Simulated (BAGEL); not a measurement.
**AlHBr2 (SMILES [Br][AlH][Br]): B3LYP/cc-pVDZ (density fitting with qzvpp-jkfit)**

What is the energy change on altering one bond length of AlHBr2 at B3LYP/cc-pVDZ (density fitting with qzvpp-jkfit)? 

The calculation is run with BAGEL 1.2.2.

4 further runs of the same task are left out: 2 for a known fault of the program, 1 that didn't finish, 1 set aside as unsound or not needed.

### 1 Starting point

The species is AlHBr2 (4 atoms), meant as a singlet with charge 0. As SMILES, `[Br][AlH][Br]`. Geometry: relaxed at PBE0-D4/def2-TZVP.

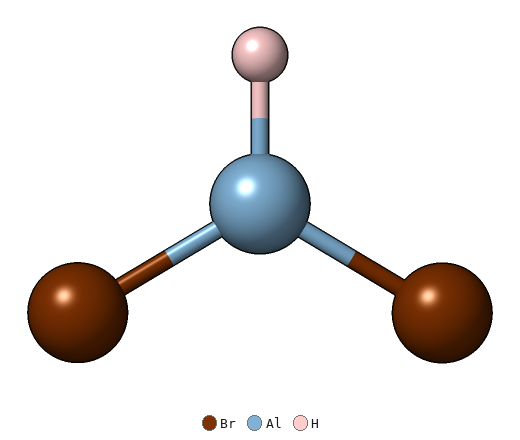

The structure, seen from a chosen angle (bromine brown, aluminium light blue, hydrogen pink).

### 2 The energy at B3LYP/cc-pVDZ (density fitting with qzvpp-jkfit)

Contents of input.json:

```json
{ "bagel": [

{
  "title": "molecule",
  "basis": "cc-pvdz.json",
  "df_basis": "qzvpp-jkfit",
  "angstrom": true,
  "geometry": [
    { "atom": "Br", "xyz": [   -2.030600,    0.114200,   -0.669400 ] },
    { "atom": "Al", "xyz": [    0.108600,    0.140700,   -0.001500 ] },
    { "atom": "Br", "xyz": [    1.055400,   -1.793000,    0.621100 ] },
    { "atom": "H", "xyz": [    0.922200,    1.477800,    0.029500 ] }
  ]
},
{ "title": "ks", "xc_func": "b3lyp", "charge": 0 },
{ "title": "print", "file": "orbitals.molden", "orbitals": true }

]}
```

The basis set cc-pVDZ is read from a file made from the Basis Set Exchange's data (not shown).

On the command line:

```
$ BAGEL_NUM_THREADS=1 BAGEL input.json > input.out
```

Log:

```text
* using 1 threads per process

  ===============================================================
  ===============================================================

  *** Geometry ***

  { "atom" : "Br", "xyz" : [     -3.837278,      0.215807,     -1.264983 ] },
  { "atom" : "Al", "xyz" : [      0.205224,      0.265884,     -0.002835 ] },
  { "atom" : "Br", "xyz" : [      1.994417,     -3.388279,      1.173709 ] },
  { "atom" : "H", "xyz" : [      1.742705,      2.792637,      0.055747 ] },

  Number of auxiliary basis functions:      678

  Since a DF basis is specified, we compute 2- and 3-index integrals:
    o Being stored without compression. Storage requirement is 0.032 GB

  Number of basis functions:       77
  Number of electrons      :       84

    * METHOD: MOLECULE                             0.50

  *** Kohn-Sham DFT ***

    * Removing 5921 points whose weight is below 1.00e-10
    * Grid points: 53703

  === Nuclear Repulsion ===
   398.7433227543

       - DIIS with orbital gradients will be used.

  === KS iteration (b3lyp / cc-pvdz.json) ===
      0      -5376.99707065          0.07402061           0.39
      1      -5369.97605169          0.14455211           0.37
      2      -5382.99307117          0.07074118           0.36
      3      -5388.94386705          0.05578483           0.36
      4      -5391.31678783          0.01312665           0.36
      5      -5391.40066862          0.00924452           0.36
      6      -5391.48318582          0.00178362           0.37
      7      -5391.48492311          0.00069453           0.36
      8      -5391.48541689          0.00011360           0.36
      9      -5391.48542417          0.00003512           0.36
     10      -5391.48542536          0.00000385           0.35
     11      -5391.48542537          0.00000104           0.35
     12      -5391.48542537          0.00000025           0.36
     13      -5391.48542537          0.00000014           0.36
     14      -5391.48542537          0.00000002           0.37
     15      -5391.48542537          0.00000001           0.36
    * SCF iteration converged.

    * Permanent dipole moment:
           (   -0.173510,    -0.285628,    -0.006522) a.u.

    * METHOD: KS                                   6.07

    * METHOD: PRINT                                0.02

  ===============================================================
```

Wall time 6.9 s (1 thread of Arm Neoverse V1, shared host); peak memory 0.29 GiB.

### 3 The distorted shape at the same level

Contents of job.json:

```json
{ "bagel" : [

{
  "title" : "molecule",
  "basis" : "cc-pvdz.json",
  "df_basis" : "qzvpp-jkfit",
  "angstrom" : "true",
  "geometry" : [
    { "atom" : "Br", "xyz" : [      -2.314623,       0.694275,      -0.856169 ] },
    { "atom" : "Al", "xyz" : [      -0.175423,       0.720775,      -0.188269 ] },
    { "atom" : "Br", "xyz" : [       1.055400,      -1.793000,       0.621100 ] },
    { "atom" : "H", "xyz" : [       0.638177,       2.057875,      -0.157269 ] }
  ]
},

{ "title" : "ks", "xc_func" : "b3lyp", "charge" : 0 },

{ "title" : "print", "file" : "orbitals.molden", "orbitals" : "true" }

]}
```

The basis set cc-pVDZ is read from a file made from the Basis Set Exchange's data (not shown).

On the command line:

```
$ BAGEL_NUM_THREADS=1 BAGEL job.json > job.out
```

Log:

```text
* using 1 threads per process

  ===============================================================
  ===============================================================

  *** Geometry ***

  { "atom" : "Br", "xyz" : [     -4.374004,      1.311990,     -1.617925 ] },
  { "atom" : "Al", "xyz" : [     -0.331501,      1.362067,     -0.355777 ] },
  { "atom" : "Br", "xyz" : [      1.994417,     -3.388279,      1.173709 ] },
  { "atom" : "H", "xyz" : [      1.205980,      3.888820,     -0.297195 ] },

  Number of auxiliary basis functions:      678

  Since a DF basis is specified, we compute 2- and 3-index integrals:
    o Being stored without compression. Storage requirement is 0.032 GB

  Number of basis functions:       77
  Number of electrons      :       84

    * METHOD: MOLECULE                             0.49

  *** Kohn-Sham DFT ***

    * Removing 5441 points whose weight is below 1.00e-10
    * Grid points: 54183

  === Nuclear Repulsion ===
   350.6747779762

       - DIIS with orbital gradients will be used.

  === KS iteration (b3lyp / cc-pvdz.json) ===
      0      -5376.68549101          0.07140975           0.39
      1      -5364.89908174          0.14875198           0.36
      2      -5327.41620801          0.09365699           0.35
      3      -5376.88366112          0.06655650           0.35
      4      -5383.60724005          0.05434273           0.36
      5      -5390.35705715          0.03206390           0.36
      6      -5391.13851577          0.01684041           0.36
      7      -5391.25364830          0.01241674           0.36
      8      -5391.39166518          0.00699284           0.36
      9      -5391.43831603          0.00154726           0.36
     10      -5391.43958232          0.00057633           0.36
     11      -5391.43990140          0.00016063           0.36
     12      -5391.43993599          0.00003704           0.36
     13      -5391.43993735          0.00000318           0.37
     14      -5391.43993736          0.00000178           0.37
     15      -5391.43993736          0.00000057           0.37
     16      -5391.43993736          0.00000018           0.37
     17      -5391.43993736          0.00000004           0.37
     18      -5391.43993736          0.00000003           0.37
     19      -5391.43993736          0.00000001           0.37
    * SCF iteration converged.

    * Permanent dipole moment:
           (    0.410334,    -1.277919,     0.343770) a.u.

    * METHOD: KS                                   7.53

    * METHOD: PRINT                                0.02

  ===============================================================
```

Wall time 8.4 s (1 thread of Arm Neoverse V1, shared host); peak memory 0.29 GiB.

### 4 Summary of results

At B3LYP/cc-pVDZ (density fitting with qzvpp-jkfit):

| quantity | value |
| --- | --- |
| first shape: total energy | -5391.48543 Eh |
| first shape: dipole moment | 0.85 D |
| first shape: HOMO energy | -8.22 eV |
| first shape: LUMO energy | -1.74 eV |
| first shape: HOMO–LUMO gap | 6.48 eV |
| distorted shape: total energy | -5391.43994 Eh |
| distorted shape: dipole moment | 3.52 D |
| distorted shape: HOMO energy | -7.22 eV |
| distorted shape: LUMO energy | -2.90 eV |
| distorted shape: HOMO–LUMO gap | 4.32 eV |
| energy change with the Al2–Br3 bond stretched from 2.241 to 2.914 Å | 1.238 eV |

**Reading.** With the Al2–Br3 bond stretched from 2.241 to 2.914 Å the energy rises by 1.24 eV (29 kcal/mol). The first shape isn't relaxed at this level, so the change isn't measured from a minimum.
